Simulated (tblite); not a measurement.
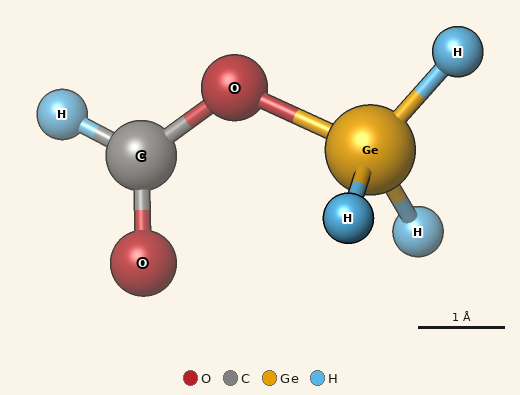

*The input geometry (ball-and-stick view, seen at a tilt). Sticks mark near contacts.*

# Geometry relaxation of CH$_{4}$GeO$_{2}$

The run: geometry relaxation of CH$_{4}$GeO$_{2}$. Method and program: GFN2-xTB geometry optimisation, gas phase (tblite 0.8.0).

The input:
```
{"job": {"xc": "GFN2-xTB", "basis": "xTB", "kind": "relax"}, "charge": 0, "multiplicity": 1}
O      1.514300     1.132300     0.566300
C      1.605500    -0.048000     0.150000
O      0.496900    -0.789200    -0.221100
Ge    -1.192000    -0.086600    -0.176500
H      2.586400    -0.514200     0.113900
H     -2.210100    -1.160200    -0.659800
H     -1.531300     0.318000     1.284100
H     -1.260700     1.157400    -1.081500
```

The first line tells a small driver script what to run in tblite; the rest is the geometry in Å.

Hardware: 1 CPU thread, shared host.

Run as:
```bash
OMP_NUM_THREADS=1 python <driver script> task.json out
```

Log:
```
step      E/eV     max force
  0    -387.44101    4.220
  1    -387.59702    4.670
  2    -387.73217    0.863
  3    -387.76435    0.696
  4    -387.82417    0.581
  5    -387.84511    0.649
  6    -387.88789    0.540
  7    -387.90189    0.380
  8    -387.91684    0.418
  9    -387.92565    0.459
 10    -387.93586    0.338
 11    -387.94202    0.239
 12    -387.94598    0.180
 13    -387.94781    0.163
 14    -387.94958    0.186
 15    -387.95218    0.221
 16    -387.95541    0.275
 17    -387.95847    0.227
 18    -387.96058    0.124
 19    -387.96158    0.085
 20    -387.96214    0.073
 21    -387.96277    0.079
 22    -387.96364    0.123
 23    -387.96485    0.134
 24    -387.96598    0.096
 25    -387.96650    0.059
 26    -387.96662    0.026
 27    -387.96667    0.022
 28    -387.96670    0.022
 29    -387.96674    0.018
 30    -387.96676    0.017
 31    -387.96678    0.016
 32    -387.96679    0.011
 33    -387.96680    0.007
 34    -387.96680    0.003
```

Trajectory as extended XYZ (Å, eV, eV/Å), 12 frames, from step=0 to step=34:
```
8
Properties=species:S:1:pos:R:3:forces:R:3 step=0 energy=-387.44101
O     1.5143    1.1323    0.5663   -0.0760  -3.8090  -1.4570
C     1.6055   -0.0480    0.1500   -2.7510   3.0380   1.0060
O     0.4969   -0.7892   -0.2211    2.2610   1.1220   0.5460
Ge   -1.1920   -0.0866   -0.1765   -0.4980   0.6570   0.3560
H     2.5864   -0.5142    0.1139   -0.2110  -0.5700  -0.2820
H    -2.2101   -1.1602   -0.6598    0.8060   0.2530   0.1570
H    -1.5313    0.3180    1.2841    0.2830  -0.2340  -0.5590
H    -1.2607    1.1574   -1.0815    0.1860  -0.4570   0.2340
8
Properties=species:S:1:pos:R:3:forces:R:3 step=3 energy=-387.76435
O     1.4982    1.1020    0.5509   -0.3770  -0.1950  -0.1360
C     1.5632   -0.0322    0.1582   -0.0450   0.4340   0.2140
O     0.5429   -0.7650   -0.2106   -0.1050  -0.0750  -0.0620
Ge   -1.2041   -0.0660   -0.1650    0.0380   0.2530   0.1240
H     2.5609   -0.5305    0.1032   -0.5190  -0.2750  -0.1780
H    -2.1777   -1.1506   -0.6536    0.6690   0.1530   0.1160
H    -1.5209    0.3100    1.2661    0.1860  -0.1010  -0.1620
H    -1.2535    1.1418   -1.0737    0.1530  -0.1940   0.0830
8
Properties=species:S:1:pos:R:3:forces:R:3 step=6 energy=-387.88789
O     1.4185    1.1180    0.5448   -0.0580  -0.1190  -0.0070
C     1.5176   -0.0128    0.1680   -0.2290  -0.4050  -0.2750
O     0.5158   -0.7679   -0.2172   -0.1410   0.1290   0.0690
Ge   -1.1740   -0.0297   -0.1477    0.2550  -0.0020   0.0680
H     2.4671   -0.5847    0.0704   -0.0770   0.3110   0.1330
H    -2.0354   -1.1277   -0.6322    0.0510  -0.3270  -0.1130
H    -1.4826    0.2960    1.2567    0.0770   0.1090   0.3020
H    -1.2179    1.1181   -1.0674    0.1230   0.3040  -0.1770
8
Properties=species:S:1:pos:R:3:forces:R:3 step=9 energy=-387.92565
O     1.3863    1.1048    0.5393   -0.1270  -0.1420  -0.0800
C     1.4836   -0.0262    0.1523    0.0870   0.0640   0.0780
O     0.4847   -0.7720   -0.2192    0.0760  -0.2330  -0.0880
Ge   -1.1492   -0.0160   -0.1388   -0.4220   0.1790   0.0200
H     2.4381   -0.5742    0.0727    0.0880   0.0980   0.0280
H    -1.9809   -1.1514   -0.6355    0.0790  -0.0750  -0.0160
H    -1.4610    0.3039    1.2855    0.1120   0.0640  -0.0010
H    -1.1925    1.1405   -1.0810    0.1070   0.0460   0.0590
8
Properties=species:S:1:pos:R:3:forces:R:3 step=12 energy=-387.94598
O     1.3458    1.0889    0.5293   -0.1700   0.0590  -0.0090
C     1.4636   -0.0412    0.1455   -0.0330  -0.0240   0.0210
O     0.4740   -0.7958   -0.2286    0.0110  -0.0200  -0.0160
Ge   -1.1747    0.0084   -0.1323    0.0440  -0.1030  -0.0580
H     2.4330   -0.5565    0.0777    0.1120  -0.0370  -0.0120
H    -1.9372   -1.1753   -0.6393   -0.0420   0.0740   0.0260
H    -1.4330    0.3184    1.3055    0.0460   0.0570  -0.0490
H    -1.1626    1.1625   -1.0825    0.0320  -0.0070   0.0980
8
Properties=species:S:1:pos:R:3:forces:R:3 step=15 energy=-387.95218
O     1.3114    1.0868    0.5235   -0.0020  -0.1090  -0.0180
C     1.4573   -0.0452    0.1475    0.0040   0.0150  -0.0470
O     0.4761   -0.8077   -0.2338    0.0550  -0.0510   0.0050
Ge   -1.1755    0.0035   -0.1360    0.1780   0.0020   0.0590
H     2.4426   -0.5527    0.0785   -0.1630   0.1410   0.0480
H    -1.9350   -1.1725   -0.6376   -0.1190  -0.0280  -0.0230
H    -1.4181    0.3304    1.3008    0.0280   0.0150  -0.0470
H    -1.1497    1.1669   -1.0676    0.0190   0.0140   0.0230
8
Properties=species:S:1:pos:R:3:forces:R:3 step=18 energy=-387.96058
O     1.2610    1.0751    0.5150    0.0590   0.0150   0.0210
C     1.4460   -0.0523    0.1425   -0.0340   0.0250  -0.0180
O     0.4863   -0.8365   -0.2422    0.0450  -0.1120  -0.0280
Ge   -1.1534   -0.0087   -0.1374   -0.0450   0.0280   0.0030
H     2.4429   -0.5265    0.0878   -0.0670   0.0710   0.0240
H    -1.9536   -1.1694   -0.6377   -0.0150   0.0700   0.0220
H    -1.3924    0.3514    1.2895    0.0240  -0.0600   0.0270
H    -1.1277    1.1762   -1.0420    0.0330  -0.0370  -0.0520
8
Properties=species:S:1:pos:R:3:forces:R:3 step=21 energy=-387.96277
O     1.2547    1.0739    0.5148   -0.0660   0.0010  -0.0130
C     1.4401   -0.0526    0.1397    0.0070  -0.0120   0.0160
O     0.4911   -0.8491   -0.2457   -0.0360   0.0700   0.0110
Ge   -1.1520   -0.0082   -0.1369    0.0160   0.0030   0.0020
H     2.4379   -0.5151    0.0917    0.0610  -0.0140  -0.0040
H    -1.9587   -1.1620   -0.6356   -0.0380   0.0360   0.0070
H    -1.3846    0.3483    1.2912    0.0230  -0.0540   0.0310
H    -1.1194    1.1741   -1.0439    0.0330  -0.0310  -0.0510
8
Properties=species:S:1:pos:R:3:forces:R:3 step=24 energy=-387.96598
O     1.2315    1.0737    0.5126   -0.0460  -0.0690  -0.0300
C     1.4329   -0.0524    0.1396    0.0590   0.0250   0.0190
O     0.4945   -0.8590   -0.2499   -0.0110   0.0830   0.0270
Ge   -1.1465   -0.0069   -0.1360    0.0460   0.0370   0.0410
H     2.4413   -0.4979    0.0977   -0.0260  -0.0090  -0.0080
H    -1.9811   -1.1364   -0.6293   -0.0590  -0.0690  -0.0310
H    -1.3658    0.3282    1.2995    0.0180  -0.0100   0.0020
H    -1.0977    1.1602   -1.0588    0.0190   0.0120  -0.0220
8
Properties=species:S:1:pos:R:3:forces:R:3 step=27 energy=-387.96667
O     1.2250    1.0725    0.5116    0.0060   0.0190   0.0090
C     1.4331   -0.0523    0.1400   -0.0070   0.0090   0.0000
O     0.4942   -0.8575   -0.2496    0.0060  -0.0070   0.0010
Ge   -1.1446   -0.0051   -0.1345   -0.0120  -0.0090  -0.0090
H     2.4413   -0.4959    0.0983   -0.0090  -0.0090  -0.0050
H    -1.9867   -1.1357   -0.6296   -0.0060  -0.0070  -0.0020
H    -1.3610    0.3244    1.3023    0.0120   0.0020   0.0040
H    -1.0921    1.1590   -1.0630    0.0100   0.0030   0.0000
8
Properties=species:S:1:pos:R:3:forces:R:3 step=30 energy=-387.96676
O     1.2249    1.0740    0.5124    0.0060   0.0010   0.0010
C     1.4326   -0.0507    0.1403   -0.0050  -0.0050   0.0010
O     0.4946   -0.8572   -0.2492   -0.0140   0.0090   0.0010
Ge   -1.1456   -0.0058   -0.1351   -0.0040  -0.0070  -0.0040
H     2.4396   -0.4969    0.0977    0.0030   0.0060   0.0010
H    -1.9884   -1.1370   -0.6301    0.0020   0.0030   0.0020
H    -1.3586    0.3239    1.3030    0.0070  -0.0010  -0.0080
H    -1.0899    1.1591   -1.0635    0.0050  -0.0060   0.0070
8
Properties=species:S:1:pos:R:3:forces:R:3 step=34 energy=-387.96680
O     1.2252    1.0746    0.5128    0.0000  -0.0020   0.0000
C     1.4318   -0.0502    0.1407    0.0010   0.0010   0.0000
O     0.4933   -0.8563   -0.2490    0.0000   0.0000   0.0000
Ge   -1.1465   -0.0069   -0.1358    0.0000   0.0030   0.0010
H     2.4388   -0.4962    0.0976   -0.0010   0.0010   0.0000
H    -1.9899   -1.1371   -0.6302   -0.0010  -0.0020  -0.0010
H    -1.3560    0.3234    1.3021    0.0000   0.0000  -0.0010
H    -1.0877    1.1581   -1.0629    0.0000  -0.0010   0.0000
```

Summary:

| quantity | value |
| --- | --- |
| outcome | converged |
| total energy | −387.9668 eV |
| peak memory | 0.18 GiB |

Timing: the GFN2-xTB geometry optimisation behind this (8 atoms in its input) took 0.14 s of wall time on one thread of Arm Neoverse V1. The machine was shared with other jobs.
